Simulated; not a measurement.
# ScCl3 monolayer in a perpendicular field, part 2 of 2

What dipole does a perpendicular field induce in the ScCl3 monolayer, and does the gap follow? A positive field points along +c.

Plane-wave DFT, PBE-D3(BJ), built-in PAW.

So far, gap on the k-mesh (eV): step 2 (relaxation) 3.87.

### Step 3. Single point, field 0

A sawtooth potential applies the field, turning back in the middle of the vacuum. With the dipole correction the typed value is the field outside the slab. The induced dipole is small, so the SCF threshold is tight.

The cell differs from the one that the last finished run ended in (c 37.156 → 20.846 Å).

File input.yaml:

```yaml
crystal:
  lattice:
    - [6.3704087415, 0.0, 0.0]
    - [-3.1852043707, 5.5169358026, 0.0]
    - [0.0, 0.0, 20.8464473604]
  atoms:
    - { symbol: Cl, position: [0.6411926492, 0.0, 0.4317282386] }
    - { symbol: Cl, position: [0.0, 0.6411926492, 0.4317282386] }
    - { symbol: Cl, position: [0.3588073508, 0.3588073508, 0.4317282386] }
    - { symbol: Sc, position: [0.3333333333, 0.6666666667, 0.5] }
    - { symbol: Sc, position: [0.6666666667, 0.3333333333, 0.5] }
    - { symbol: Cl, position: [0.3588073508, 0.0, 0.5682717614] }
    - { symbol: Cl, position: [0.0, 0.3588073508, 0.5682717614] }
    - { symbol: Cl, position: [0.6411926492, 0.6411926492, 0.5682717614] }
kpoints:
  mp_grid: { grid: [12, 12, 1] }
  band_path:
    path: [[0, 0, 0], [0.5, 0, 0], [0.33333333, 0.33333333, 0], [0, 0, 0]]
    npoints: 16
hamiltonian:
  xc: pbe
  dispersion: d3bj
scf:
  occupations: { method: fermi_dirac, width: 0.02585 }
  convergence: { dr2_threshold: 1.0e-10 }
efield:
  axis: 3
  dipole_correction: true
  ramp_position: 0.97
  ramp_width: 0.06
  amplitude: 0
output:
  dos: { projected: true, e_range: [-6, 5] }
  write_potential: true
  write_density: true
  volumetric_format: npy
  elf: true
```

Started as:

```console
> dft run input.yaml --threads 2 --pin off --max-ram 3072MiB --backend cpu --events-out ev --progress --plain --runs-dir out
```

Numbers of over 12 decimals in the logs are rounded to 6 here.

Log:

```text
[...]
Crystal: 8 atoms, lattice volume = 732.651 Å³
Basis set: ecut = 420 eV, 14385 PW (Γ)
Bands: 40, of which v1, the nominal top of the filled ones, is band 32 counted from 1 (31 counted from 0)
Symmetry: 6 space group operations
k-points: 19 of 144 (time reversal used)
[...]
SCF iter   1: F=—  HF=-10766.895092 eV  |F-HF|=—  |Δ(HF+E_count)|=         —  Δρ=4.42e-4  dr2=8.26e-4  ethr=1.77e-3  p=0.000 e·Å  D=1.69e-14 V/Å  ΔV_dip=-0.00 eV  dr2_dipole=5.61e-11  V_vac-E_F(+/−)=6.20/6.20 eV  ⟨swp⟩=6.6  Hψ=3225  notcnv=0
efield: sawtooth ramp at fractional position 0.9700 (set: `efield.ramp_position`, or a place that a band, a saddle search or an elastic batch's reference lends), width 0.0600; the density the first Hamiltonian is built on has a dipole p = 0.000 e·Å; the dipole correction subtracts the counter field D = 1.69e-14 V/Å, which shifts the + side's vacuum level by -0.00 eV against the − side's; the planar-averaged density in the ramp window peaks in size at 7.4e-7 e/Å³
[...]
SCF iter   2: F=—  HF=-10766.898229 eV  |F-HF|=—  |Δ(HF+E_count)|=   3.14e-3  Δρ=2.48e-4  dr2=2.37e-4  ethr=1.29e-6  p=-0.000 e·Å  D=-1.21e-6 V/Å  ΔV_dip=0.00 eV  dr2_dipole=1.71e-10  V_vac-E_F(+/−)=6.21/6.21 eV  ⟨swp⟩=3.0  Hψ=1959  notcnv=0  defer=35
[...]
SCF iter  10: F=-10766.898597 eV  HF=-10766.898597 eV  |F-HF|=3.27e-11  |Δ(HF+E_count)|=  1.02e-10  Δρ=3.05e-8  dr2=1.46e-11  ethr=1.00e-12  p=0.000 e·Å  D=1.85e-7 V/Å  ΔV_dip=-0.00 eV  dr2_dipole=2.12e-12  V_vac-E_F(+/−)=6.23/6.23 eV  ⟨swp⟩=6.6  Hψ=2316  notcnv=0
SCF 1 converged in 10 iterations: F = -10766.898597 eV  dr2 = 1.46e-11
[...]
NSCF: frozen V_eff on 49 k-points
efield: sawtooth ramp at fractional position 0.9700 (kept from the solve that this one continues, or follows in the run), width 0.0600; the density the first Hamiltonian is built on has a dipole p = 0.000 e·Å; the dipole correction subtracts the counter field D = 1.85e-7 V/Å, which shifts the + side's vacuum level by -0.00 eV against the − side's; the planar-averaged density in the ramp window peaks in size at 1.3e-7 e/Å³
[...]
SCF converged after 10 iterations
Free energy (F): -10766.898597 eV
[...]
Internal energy: -10766.898597 eV  (E = F + TS)
E sigma→0 (E₀):  -10766.898597 eV
Fermi energy:    -3.445496 eV
Dipole field:    D = -0.000001 V/Å  (p = -0.000003 e·Å, saw-weighted, corrected)
Work function:   Φ+ = 6.2313 eV   Φ− = 6.2313 eV
Levels:          The Fermi level and band energies are counted from a zero that moves with the ramp; work functions are not
[...]
--- Band table (eV; the first three rows and the last of 19) ---
  k-point 0: bands = [... 28 lower, -5.5395, -5.5395, -5.3724, -5.3724, -1.1791, -1.1791, -1.1559, -1.1045, ... 4 higher]
  k-point 1: bands = [... 28 lower, -5.5512, -5.5312, -5.4353, -5.3862, -1.2266, -1.1796, -1.1754, -1.0468, ... 4 higher]
  k-point 2: bands = [... 28 lower, -5.6277, -5.5600, -5.5131, -5.4158, -1.2904, -1.2415, -1.1650, -0.9583, ... 4 higher]
  k-point 18: bands = [... 28 lower, -5.7792, -5.6738, -5.5201, -5.5201, -1.4910, -1.4910, -1.2111, -0.9866, ... 4 higher]
```

Run time: 47 s. Hardware: 2 threads of Arm Neoverse V2, shared host; peak memory 1.3 GiB.

The column dr2 measures how far the density is from self-consistency, as an energy; F and HF (Harris–Foulkes) agree once it is small.

This step gave:

```yaml
dipole_along_the_normal: -3.39e-6 e·Å
gap_along_the_path: 3.866 eV
smallest_direct_gap_along_the_path: 3.866 eV
ionisation_energy_upper_face: 8.156 eV
electron_affinity_upper_face: 4.290 eV
gap_the_smaller_of_path_and_mesh: 3.866 eV
```

Running mean over a fixed 2.8 Å (it still follows the layers) of the planar mean; the ramp of the sawtooth is left out. Table of electron's electrostatic potential energy less the Fermi level by z:

```csv
z (Å),electron's electrostatic potential energy less the Fermi level (eV)
3,6.23
4,6.23
5,6.23
6,6.21
7,5.71
8,2.24
9,-1.12
10,-3.48
11,-3.38
12,-0.536
13,2.83
14,5.93
15,6.22
16,6.23
17,6.23
```

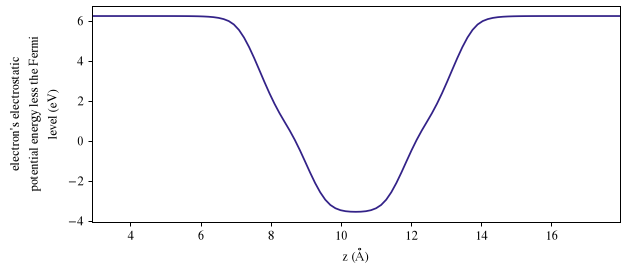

Electron's electrostatic potential energy less the Fermi level, plotted against z.

The density of states has structure finer than the step of the table below, so its rows give means over 0.5 eV, whole bins alone (the curve runs from -6 to 3.51 eV). Peaks (eV: height): -4.59: 41.9, -3.96: 54.5, -3.63: 62.4, -2.20: 31.8, -2.06: 66.6, 2.44: 31.4, 2.71: 36.8.

The density of states by energy, zero at the Fermi level of the run, which the smearing sets inside the gap; means over each step:

```csv
energy (eV),density of states (states/eV a cell)
-5.0,0
-4.5,6.80
-4.0,13.0
-3.5,14.6
-3.0,8.09
-2.5,14.4
-2.0,12.4
-1.5,0
-1.0,0
-0.5,0
0.0,0
0.5,0
1.0,0
1.5,0
2.0,7.68
2.5,14.6
3.0,0
```

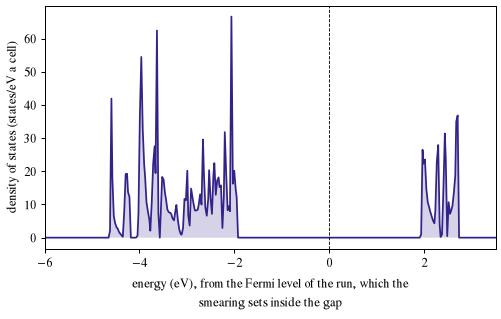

Density of states against energy.

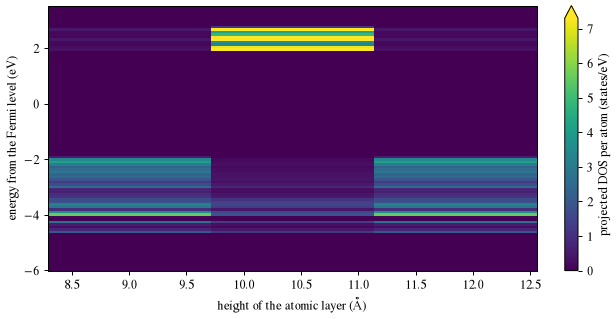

Projected DOS per atom over height of the atomic layer and energy from the Fermi level. Layers: Cl3 Sc2 Cl3 from below.

The electronic bands at the labelled points (eV, zero at the Fermi level of the run, which the smearing sets inside the gap):

```csv
point,band 29,band 30,band 31,band 32,band 33,band 34,band 35,band 36
Γ,-2.09,-2.09,-1.93,-1.93,2.27,2.27,2.29,2.34
M,-2.31,-2.20,-2.05,-1.92,1.94,2.01,2.33,2.40
K,-2.33,-2.23,-2.07,-2.07,1.95,1.95,2.23,2.46
Γ,-2.09,-2.09,-1.93,-1.93,2.27,2.27,2.29,2.34
```

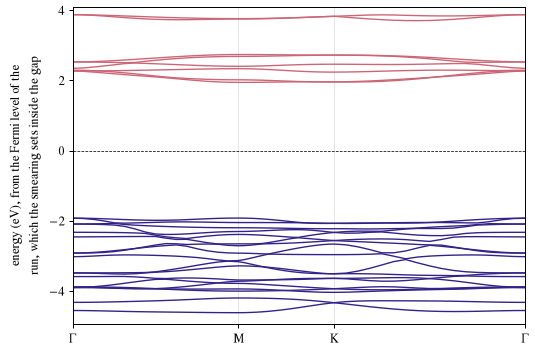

Electronic bands along the path; lines of filled and empty bands in two colours.

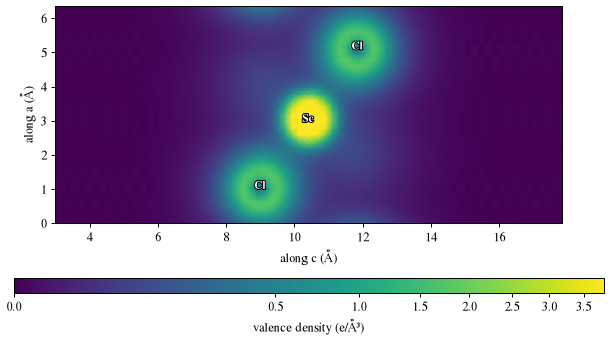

Valence density in the ca plane at fractional y = 0.333, with atoms of Cl and Sc within 0.2 Å of it. It is the smooth field of the valence electrons, not physical close to the nuclei. The map starts off the cell's origin, so that atoms lie inside it. The colour scale is stretched toward low values. The far vacuum is left out of the map.

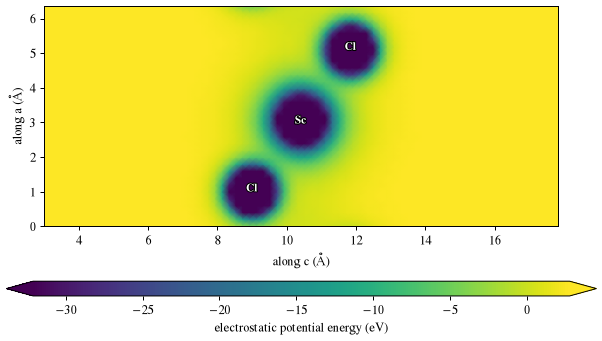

Electrostatic potential energy in the ca plane at fractional y = 0.333, with atoms of Cl and Sc within 0.2 Å of it. With pseudopotentials it is smooth inside the atoms' cores, unlike the true potential. The map starts off the cell's origin, so that atoms lie inside it. The far vacuum is left out of the map.

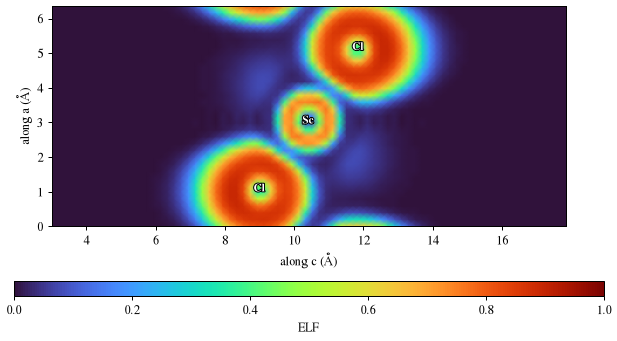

ELF in the ca plane at fractional y = 0.333, with atoms of Cl and Sc within 0.2 Å of it. It is the smooth field of the valence electrons, not physical close to the nuclei. The map starts off the cell's origin, so that atoms lie inside it. The far vacuum is left out of the map.

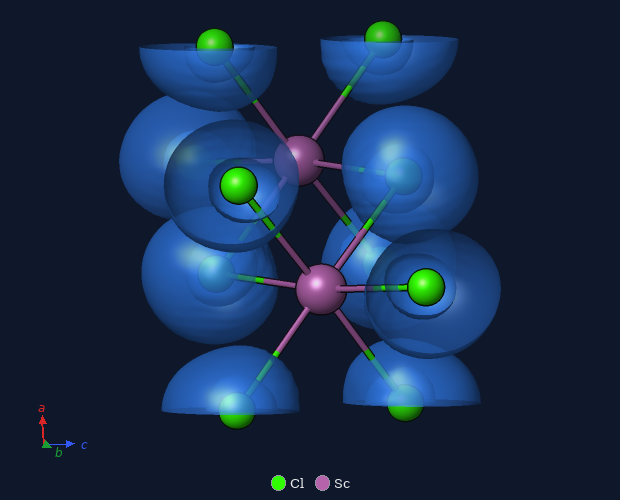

Surface of ELF = 0.82.

The gap is 3.87 eV, with the valence edge 8.16 eV and the conduction edge 4.29 eV under the upper vacuum level.

### Step 4. Atoms held, field 0.1 V/Å

Changes to input.yaml since step 3:

```diff
@@ -30,5 +30,4 @@
   ramp_width: 0.06
-  amplitude: 0
+  amplitude: 0.1
 output:
-  dos: { projected: true, e_range: [-6, 5] }
   write_potential: true
@@ -36,2 +35 @@
   volumetric_format: npy
-  elf: true
```

Log:

```text
[...]
Crystal: 8 atoms, lattice volume = 732.651 Å³
Basis set: ecut = 420 eV, 14385 PW (Γ)
Bands: 40, of which v1, the nominal top of the filled ones, is band 32 counted from 1 (31 counted from 0)
Symmetry: 6 space group operations
k-points: 19 of 144 (time reversal used)
[...]
k-point 0: bands = [... 28 lower, -5.5408, -5.5408, -5.3711, -5.3711, -1.1793, -1.1793, -1.1562, -1.1047, ... 4 higher]
  k-point 1: bands = [... 28 lower, -5.5525, -5.5333, -5.4330, -5.3848, -1.2268, -1.1800, -1.1755, -1.0470, ... 4 higher]
  k-point 2: bands = [... 28 lower, -5.6289, -5.5623, -5.5106, -5.4143, -1.2906, -1.2417, -1.1652, -0.9585, ... 4 higher]
  k-point 18: bands = [... 28 lower, -5.7806, -5.6735, -5.5185, -5.5185, -1.4912, -1.4912, -1.2113, -0.9867, ... 4 higher]
[key lines of the parts left out:]
SCF converged after 11 iterations
Free energy (F): -10766.902467 eV
Fermi energy:    -3.445020 eV
Dipole field:    D = 0.019120 V/Å  (p = 0.077416 e·Å, saw-weighted, corrected)
```

Run time: 48 s. Hardware: 2 threads; peak memory 1.1 GiB; 95 s of CPU time.

The dipole is 0.0774 e·Å, and the gap 3.865 eV.

### Step 5. Single point, field -0.1 V/Å

Changes to input.yaml since step 4:

```diff
@@ -30,3 +30,3 @@
   ramp_width: 0.06
-  amplitude: 0.1
+  amplitude: -0.1
 output:
```

Log:

```text
[...]
Crystal: 8 atoms, lattice volume = 732.651 Å³
Basis set: ecut = 420 eV, 14385 PW (Γ)
Bands: 40, of which v1, the nominal top of the filled ones, is band 32 counted from 1 (31 counted from 0)
Symmetry: 6 space group operations
k-points: 19 of 144 (time reversal used)
[...]
k-point 0: bands = [... 28 lower, -5.5408, -5.5408, -5.3711, -5.3711, -1.1793, -1.1793, -1.1562, -1.1047, ... 4 higher]
  k-point 1: bands = [... 28 lower, -5.5525, -5.5333, -5.4330, -5.3848, -1.2268, -1.1800, -1.1755, -1.0470, ... 4 higher]
  k-point 2: bands = [... 28 lower, -5.6289, -5.5623, -5.5106, -5.4143, -1.2906, -1.2417, -1.1652, -0.9585, ... 4 higher]
  k-point 18: bands = [... 28 lower, -5.7806, -5.6735, -5.5185, -5.5185, -1.4912, -1.4912, -1.2113, -0.9867, ... 4 higher]
[key lines of the parts left out:]
SCF converged after 11 iterations
Free energy (F): -10766.902467 eV
Fermi energy:    -3.445020 eV
Dipole field:    D = -0.019120 V/Å  (p = -0.077415 e·Å, saw-weighted, corrected)
```

The job ended after 48 s (2 threads; peak memory 1.1 GiB).

The dipole is -0.0774 e·Å, and the gap 3.865 eV.

### Step 6. Response, atoms held

This step: plane-wave DFT, PBE-D3(BJ), built-in PAW; response to a field along the normal, atoms held.

The dipoles give the slope, and the difference of two potentials shows where the field is screened.

This step gave:

| Quantity | Value |
| --- | --- |
| equivalent conductor thickness p/(ε₀AE) | 3.986 Å |
| distance between the outer atoms | 2.846 Å |

Table of dipole of the cell by applied field:

```csv
applied field (V/Å),dipole of the cell (e·Å)
-0.1000,-0.0774
0.0000,-3.4e-6
0.1000,0.0774
```

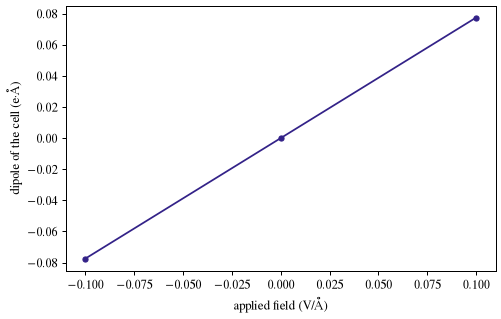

Dipole of the cell against applied field.

Local field over the applied field, running mean. From the potentials at -0.1 and 0.1 V/Å; running mean over 2.5 Å. The local field over applied field by z:

```csv
z (Å),local field over applied field
5,0.999
6,0.986
7,0.880
8,0.581
9,0.297
10,0.203
11,0.208
12,0.329
13,0.633
14,0.910
15,0.990
16,0.999
```

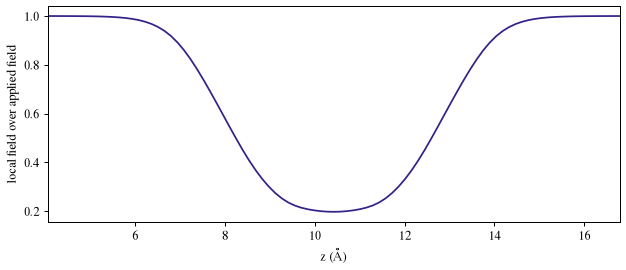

Local field over applied field, plotted against z.

Electrons, planar mean, per unit field. Table of induced electron density by z:

```csv
z (Å),induced electron density (e/Å³ per V/Å)
5,3.6e-6
6,5.3e-5
7,6.1e-4
8,0.00340
9,9.0e-4
10,-0.00116
11,0.00140
12,-0.00139
13,-0.00292
14,-4.3e-4
15,-3.6e-5
16,-2.3e-6
```

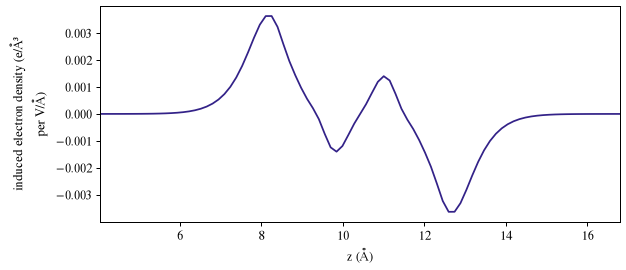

Induced electron density against z.

The smaller of the gaps on the path and on the k-mesh, counted as 0 under 0.03 eV; in a wide-gap layer a fall can come from a state in the tilted vacuum. The gap stays at 3.86 eV for applied field from -0.1 to 0.1 V/Å.

By hand: between -0.1 and 0.1 V/Å the dipole changes by 0.1548 e·Å, a slope of 0.7742 e·Å²/V. A perfect conductor of thickness t has p = ε₀AEt, so t = 180.95 × 0.7742 / 35.145 = 3.99 Å (e/ε₀ = 180.95 V·Å, A in Å²).

The induced dipole is that of a conductor 3.99 Å thick.

### Step 7. Results

| Item | Value |
| --- | --- |
| gap without field | 3.87 eV |
| ionisation energy, upper face | 8.16 eV |
| electron affinity, upper face | 4.29 eV |
| equivalent conductor thickness, atoms held | 3.99 Å |

What this shows: The induced dipole equals that of a perfect conductor 3.99 Å thick, while the outer atoms lie 2.85 Å apart; an out-of-plane ε follows only once a thickness t is chosen, by 1 − 1/ε = 3.99 Å / t. The gap stays within 0.01 eV of 3.87 eV over the fields run, up to 0.1 V/Å in size. Semilocal functionals give gaps that are too small, and excitons are not included.

[Logs are printed without paths, hosts, clocks, repeated set-up lines and the standing remarks that a program may print on its own settings, such as how far it seeks lower states.]

[Hosts, paths, dates, database ids (printed as entryN), source tags and the programs' standing remarks are cut or masked in the printed files.]

[Maps of the electrostatic potential energy from the program leave out the sawtooth potential of an applied field or a dipole correction, so their vacuum need not be flat; planar profiles and work functions include it.]
